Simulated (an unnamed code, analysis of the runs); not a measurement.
# Transmission past a defect: Cr wire of staggered 3-rings, divacancy of Cr and Cr, part 3 of 4

Wanted: the relaxed defect and the transmission past it, beside the channels of the perfect wire.

unnamed code; DFT PBE, plane waves, PAW; relaxation of a wire's period (the session's first sound run).

So far. Step 2 (Relaxing the period): The cell's length comes to 3.723 Å with no moment. Step 3 (The wire at its relaxed period): At the computed energy nearest the Fermi level there are 6 channels a spin.

### Step 4. Relaxing the junction (continued)

Level of this step: DFT PBE, plane waves, PAW; relaxation of a junction in a wire, ends held (unnamed code).

Relaxation path:

| step | energy less that of the first step (eV) | largest force component (eV/Å) |
| --- | --- | --- |
| 1 | 0.0000 | 0.9945 |
| 2 | -0.3818 | 0.8598 |
| 3 | -1.0924 | 0.9210 |
| 4 | -1.6847 | 0.7198 |
| 5 | -1.9793 | 0.6549 |
| 6 | -2.1357 | 0.4132 |
| 7 | -2.2292 | 0.2421 |
| 8 | -2.3680 | 0.5304 |
| 9 | -2.4761 | 0.3581 |
| 10 | -2.6931 | 0.2684 |
| 11 | -2.7292 | 0.5545 |
| 12 | -2.7726 | 0.4705 |
| 13 | -2.9406 | 0.2985 |
| 14 | -3.0105 | 0.3007 |
| 15 | -3.0418 | 0.2526 |
| 16 | -3.0677 | 0.1453 |
| 17 | -3.0796 | 0.0908 |
| 18 | -3.0838 | 0.0802 |
| 19 | -3.0862 | 0.0407 |

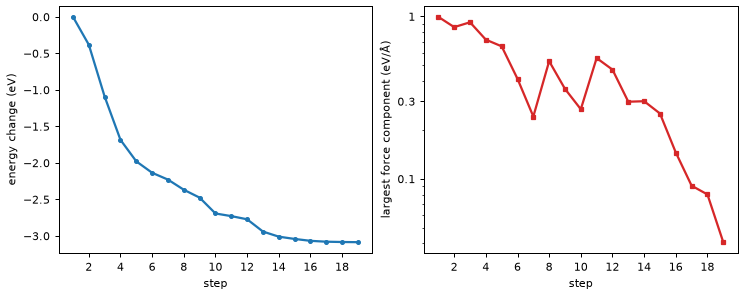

Energy and largest force along the relaxation.

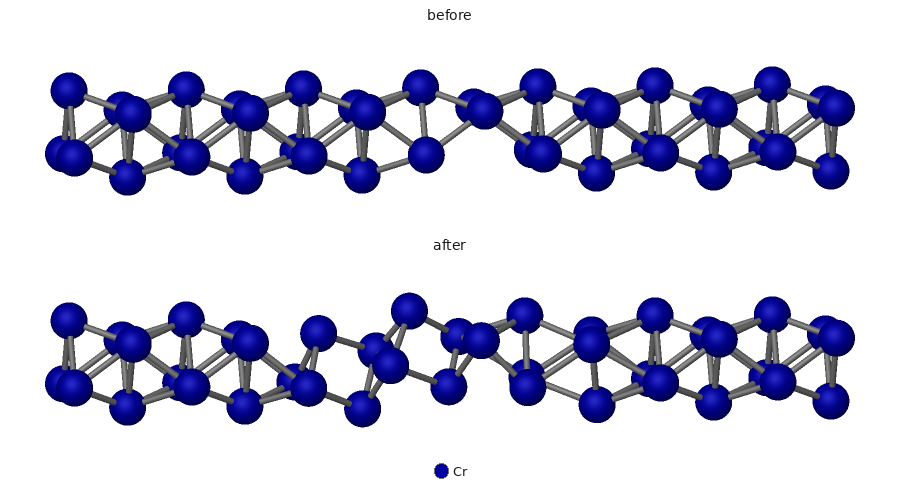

Before and after, at one scale.

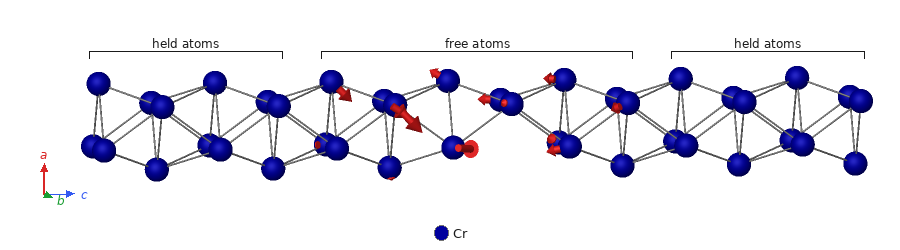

Displacements in the relaxation, scaled; the longest in the cell stands for 1.45 Å.

The atoms that moved most (Å):

| atom | dx | dy | dz | length |
| --- | --- | --- | --- | --- |
| Cr19 | -0.128 | -1.139 | 0.887 | 1.449 |
| Cr17 | -0.741 | 0.046 | 0.725 | 1.038 |
| Cr18 | -0.418 | -0.081 | 0.633 | 0.763 |
| Cr15 | -0.468 | 0.001 | 0.483 | 0.672 |
| Cr23 | -0.113 | -0.079 | -0.485 | 0.504 |
| Cr22 | 0.014 | -0.060 | -0.467 | 0.471 |
| Cr25 | 0.023 | -0.185 | -0.388 | 0.430 |
| Cr20 | 0.212 | -0.038 | -0.352 | 0.412 |

Numbers from this step:

- energy at zero smearing: -135029.8250 eV

The largest force component on a free atom ends at 0.041 eV/Å, under the limit of 0.07.  6 atoms of the wire itself, hydrogen apart, moved by over 0.45 Å, up to 1.45 Å.

### Step 5. Transmission

This step: DFT PBE, plane waves, PAW; transmission of a junction in a wire (unnamed code).

The cell is now read as a scatterer between two semi-infinite leads, named by two sites one period apart. The scattering states in its self-consistent potential are matched to the leads' states at each energy. One point across is taken, as for a wire in vacuum.

Contents of input.yaml:

```yaml
crystal:
  lattice:
    - [9.593, 0.0, 0.0]
    - [0.0, 9.219, 0.0]
    - [0.0, 0.0, 26.0626822119]
  atoms:
    - { symbol: Cr, position: [0.428961979, 0.627903348, 0.0] }
    - { symbol: Cr, position: [0.428961979, 0.372075928, 0.0] }
    - { symbol: Cr, position: [0.642356304, 0.499989638, 0.0] }
    - { symbol: Cr, position: [0.357643696, 0.499989638, 0.071428571] }
    - { symbol: Cr, position: [0.571038021, 0.627903348, 0.071428571] }
    - { symbol: Cr, position: [0.571038021, 0.372075928, 0.071428571] }
    - { symbol: Cr, position: [0.428961979, 0.627903348, 0.142857143] }
    - { symbol: Cr, position: [0.428961979, 0.372075928, 0.142857143] }
    - { symbol: Cr, position: [0.642356304, 0.499989638, 0.142857143] }
    - { symbol: Cr, position: [0.357643696, 0.499989638, 0.214285714] }
    - { symbol: Cr, position: [0.571038021, 0.627903348, 0.214285714] }
    - { symbol: Cr, position: [0.571038021, 0.372075928, 0.214285714] }
    - { symbol: Cr, position: [0.4219574395, 0.6332564454, 0.285024758] }
    - { symbol: Cr, position: [0.4278004942, 0.3624158079, 0.2826093077] }
    - { symbol: Cr, position: [0.5936033871, 0.5001511546, 0.3042460247] }
    - { symbol: Cr, position: [0.3455733492, 0.5012016931, 0.3577989253] }
    - { symbol: Cr, position: [0.4937548838, 0.6328907589, 0.3849530883] }
    - { symbol: Cr, position: [0.5274703568, 0.3633233654, 0.3814183394] }
    - { symbol: Cr, position: [0.4156233048, 0.5043859082, 0.4625940019] }
    - { symbol: Cr, position: [0.6644133387, 0.4958540604, 0.4150820395] }
    - { symbol: Cr, position: [0.5733816559, 0.6390005194, 0.4951360361] }
    - { symbol: Cr, position: [0.5724831784, 0.3655429873, 0.4820914932] }
    - { symbol: Cr, position: [0.4171478824, 0.6192925293, 0.5528187988] }
    - { symbol: Cr, position: [0.4389319478, 0.3940419353, 0.5637797193] }
    - { symbol: Cr, position: [0.6447799851, 0.4799711651, 0.55654464] }
    - { symbol: Cr, position: [0.3529944132, 0.5052626085, 0.6433176654] }
    - { symbol: Cr, position: [0.5553038885, 0.6010750217, 0.6316748149] }
    - { symbol: Cr, position: [0.5745325195, 0.3687768784, 0.6438524313] }
    - { symbol: Cr, position: [0.428961979, 0.627903348, 0.714285714] }
    - { symbol: Cr, position: [0.428961979, 0.372075928, 0.714285714] }
    - { symbol: Cr, position: [0.642356304, 0.499989638, 0.714285714] }
    - { symbol: Cr, position: [0.357643696, 0.499989638, 0.785714286] }
    - { symbol: Cr, position: [0.571038021, 0.627903348, 0.785714286] }
    - { symbol: Cr, position: [0.571038021, 0.372075928, 0.785714286] }
    - { symbol: Cr, position: [0.428961979, 0.627903348, 0.857142857] }
    - { symbol: Cr, position: [0.428961979, 0.372075928, 0.857142857] }
    - { symbol: Cr, position: [0.642356304, 0.499989638, 0.857142857] }
    - { symbol: Cr, position: [0.357643696, 0.499989638, 0.928571429] }
    - { symbol: Cr, position: [0.571038021, 0.627903348, 0.928571429] }
    - { symbol: Cr, position: [0.571038021, 0.372075928, 0.928571429] }
kpoints:
  mp_grid: { grid: [1, 1, 4] }
scf:
  occupations: { method: fermi_dirac, width: 0.05 }
hamiltonian:
  xc: pbe
output:
  transmission:
    e_range: [-1.5, 1.5]
    de: 0.05
    kmesh: [1, 1]
    reduced_basis: true
    leads: [[34, 0]]
  dos: { projected: true, e_range: [-4, 3] }
  write_potential: true
  write_density: true
  volumetric_format: npy
  elf: true
basis:
  ecutwfc: "340 eV"
```

Command:

```sh
$ dft run input.yaml --threads 8 --pin off --max-ram 16384MiB --backend cpu --events-out ev --progress --plain --runs-dir out
```

Numbers of over 12 decimals in the logs are rounded to 6 here.

Output:

```text
[...]
Crystal: 40 atoms, lattice volume = 2304.928 Å³
Basis set: ecut = 340 eV, 32697 PW (Γ)
Bands: 336, of which v1, the nominal top of the filled ones, is band 280 counted from 1 (279 counted from 0)
Symmetry: 1 space group operations
[...]
k-points: 3 of 4 (time reversal used)
[...]
SCF iter   1: F=—  HF=-135031.531337 eV  |F-HF|=—  |Δ(HF+E_count)|=         —  Δρ=1.91e-2  dr2=6.28e1  ethr=1.77e-3  ⟨swp⟩=8.7  Hψ=4324  notcnv=0
[...]
SCF iter  15: F=-135030.000252 eV  HF=-135030.000252 eV  |F-HF|=3.01e-8  |Δ(HF+E_count)|=   4.54e-8  Δρ=1.08e-6  dr2=4.78e-8  ethr=1.79e-11  ⟨swp⟩=8.0  Hψ=2757  notcnv=0
SCF 1 converged in 15 iterations: F = -135030.000252 eV  dr2 = 4.78e-8
[...]
transmission: 30 of 180 steps passed
transmission: 60 of 180 steps passed
[...]
transmission: 180 of 180 steps passed
WARN: The output density's exchange-correlation potential varies sharply where the density is thin. Do not read a vacuum level from v_tot or v_xc, or from such a field of the output density. On a cell that repeats whose density bears no net charge and no dipole along the vacuum's axis use v_es (v_loc + v_h of the components); under efield.dipole_correction with no amplitude use v_es + v_field, which holds any externa [...]
SCF converged after 15 iterations
Free energy (F): -135030.000252 eV
[...]
Internal energy: -135029.597312 eV  (E = F + TS)
E sigma→0 (E₀):  -135029.798782 eV
Entropy (-TS):   -0.402939 eV (-10.073 meV/atom)
Fermi energy:    0.942585 eV
[...]
--- Band table (eV) ---
  k-point 0: bands = [... 276 lower, 0.7864, 0.8204, 0.8506, 0.9149, 0.9583, 1.0018, 1.0574, 1.1250, ... 52 higher]
  k-point 1: bands = [... 276 lower, 0.8150, 0.8326, 0.8837, 0.9237, 0.9618, 1.0018, 1.0389, 1.1010, ... 52 higher]
  k-point 2: bands = [... 276 lower, 0.8174, 0.8546, 0.9341, 0.9536, 0.9614, 0.9777, 1.0221, 1.0534, ... 52 higher]
--- Transmission ---
  basis      : 627 plane waves across, 30 finite elements along
  points     : 1, standing for a mesh of 1 x 1
[...]
crystal 0  : Cr6, at the sites [34, 0], period 3.7232 Å, over 14.89 Å; its Hamiltonian steps by up to 64.3 meV: too much for a lead, lay more layers or, if its atoms are ordered, name the step of that order
[...]
channels       : 6.000000e0 a spin
[...]
junction   : crystal 0 to crystal 0, 0.23 to 22.57 Å
    transmission   : 1.376366e0 a spin
    error estimate : 9.850544e-6 a spin from the reduction of the transverse basis, at the most 1.483373e-4 at -0.500000 eV
[...]
```

Run time: 13 min. Hardware: 8 threads of Arm Neoverse V2, shared host; peak memory 5.7 GiB.

This step gave:

| Property | Result |
| --- | --- |
| energy at zero smearing | -135029.7988 eV |
| transmission at the energy nearest the Fermi level, one spin | 1.376 |
| step of the lead's Hamiltonian | 64.3 meV |

The transmission, one spin by energy, zero at the Fermi level:

| energy (eV) | transmission, one spin |
| --- | --- |
| -1.50 | 1.11 |
| -1.30 | 1.37 |
| -1.15 | 1.21 |
| -1.00 | 1.54 |
| -0.95 | 1.19 |
| -0.80 | 1.87 |
| -0.60 | 1.72 |
| -0.45 | 0.989 |
| -0.25 | 1.08 |
| -0.10 | 1.49 |
| 0.00 | 1.38 |
| 0.10 | 1.35 |
| 0.25 | 1.09 |
| 0.45 | 0.191 |
| 0.60 | 0.753 |
| 0.80 | 2.43 |
| 0.95 | 1.59 |
| 1.15 | 1.48 |
| 1.25 | 1.57 |
| 1.30 | 0.701 |
| 1.50 | 0.403 |

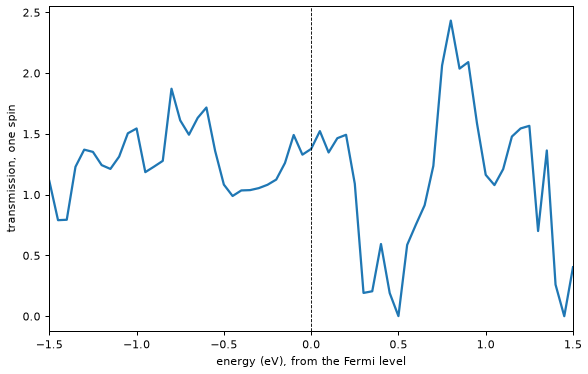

Transmission, one spin against energy.

Table of open channels of the lead, one spin by energy, zero at the Fermi level:

| energy (eV) | open channels of the lead, one spin |
| --- | --- |
| -1.5000 | 5 |
| -1.2500 | 7 |
| -1.0000 | 7 |
| -0.7500 | 6 |
| -0.5000 | 8 |
| -0.2500 | 4 |
| 0.0000 | 6 |
| 0.2500 | 5 |
| 0.5000 | 1 |
| 0.7500 | 8 |
| 1.0000 | 6 |
| 1.2500 | 4 |
| 1.5000 | 3 |

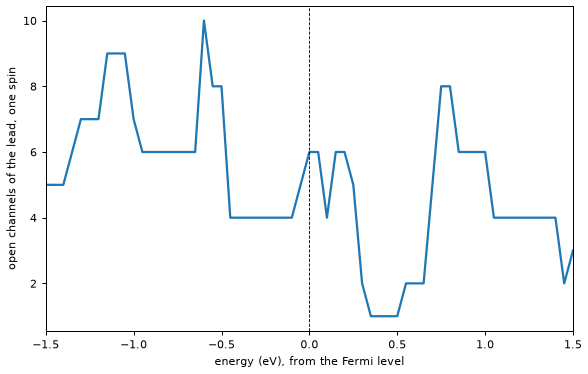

Open channels of the lead, one spin against energy.

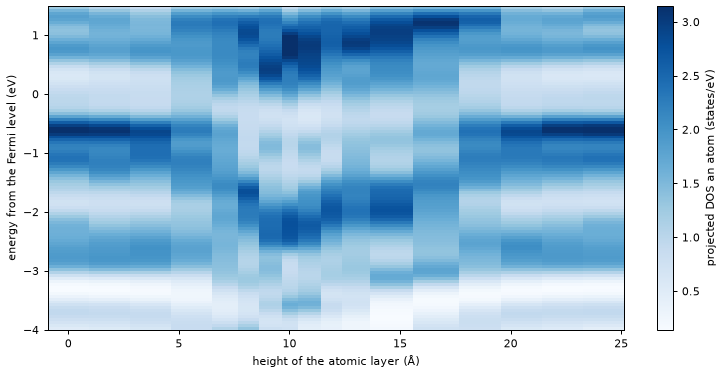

Projected DOS an atom over height of the atomic layer and energy from the Fermi level.  broadened by a Gaussian of 0.15 eV, since few k-points sample the long cell.

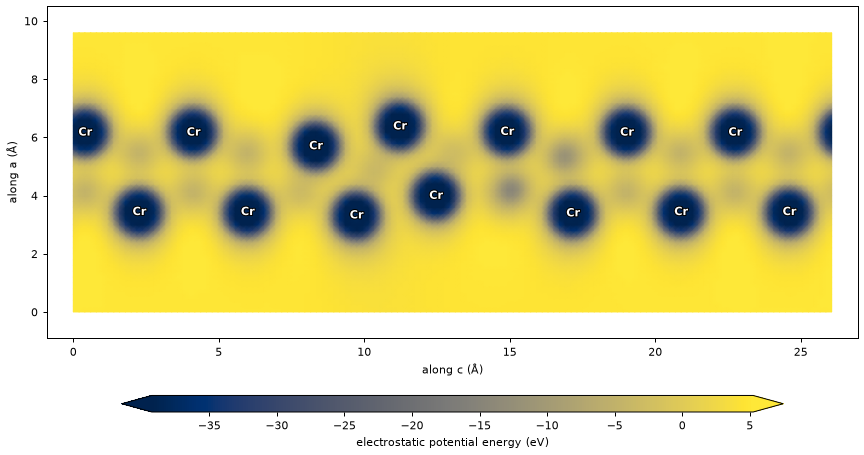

Electrostatic potential energy in the ca plane at fractional y = 0.496, with atoms of Cr within 0.2 Å of it. With pseudopotentials it is smooth inside the atoms' cores, unlike the true potential.

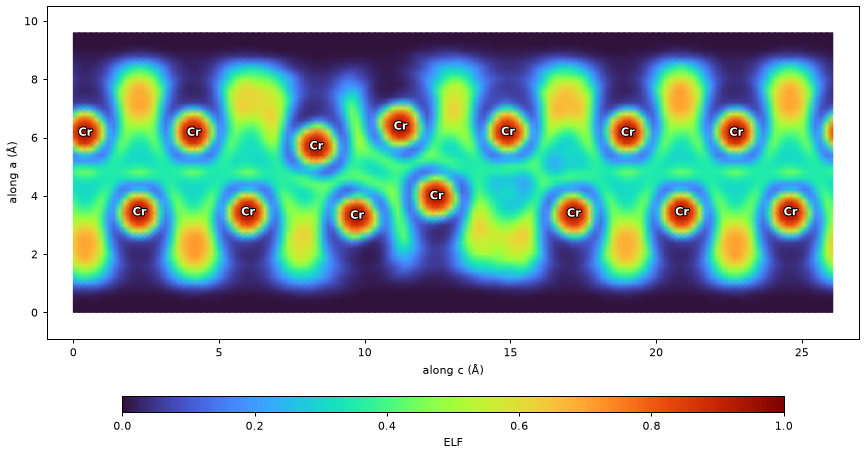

ELF in the ca plane at fractional y = 0.496, with atoms of Cr within 0.2 Å of it. It is the smooth field of the valence electrons, not physical close to the nuclei.

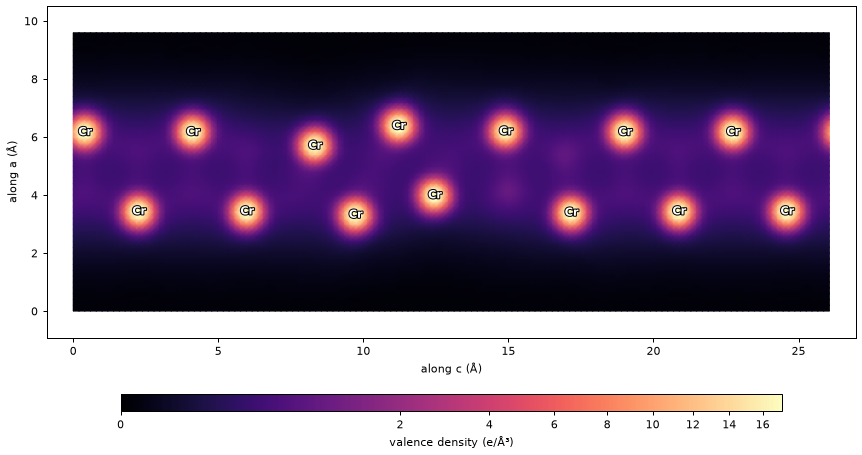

Valence density in the ca plane at fractional y = 0.496, with atoms of Cr within 0.2 Å of it. It is the smooth field of the valence electrons, not physical close to the nuclei. The colour scale is stretched toward low values.

The transmission at the computed energy nearest the Fermi level is 1.38, with 6 channels a spin open in the lead. The lead's Hamiltonian steps by 64.3 meV, which the program calls too much for a lead.

### Step 6. Conductance and thermopower from T(E)

This step: Landauer integrals over the computed T(E), interpolated linearly between its energies (analysis of the runs above).

Conductance and thermopower are moments of T(E) over the thermal window; sliding the window along E stands for a gate that leaves T(E) rigid.

This step gave:

* conductance at 300 K, interpolated from T(E): 1.403 G₀
* thermopower at 300 K: -3.439 μV/K
* Lorenz number over L0: 0.9994

(Continued in part 4 of 4.)

[Logs are printed without paths, hosts, clocks, repeated set-up lines and the standing remarks that a program may print on its own settings, such as how far it seeks lower states.]

[Hosts, paths, dates, database ids (printed as entryN), source tags and the programs' standing remarks are cut or masked in the printed files.]
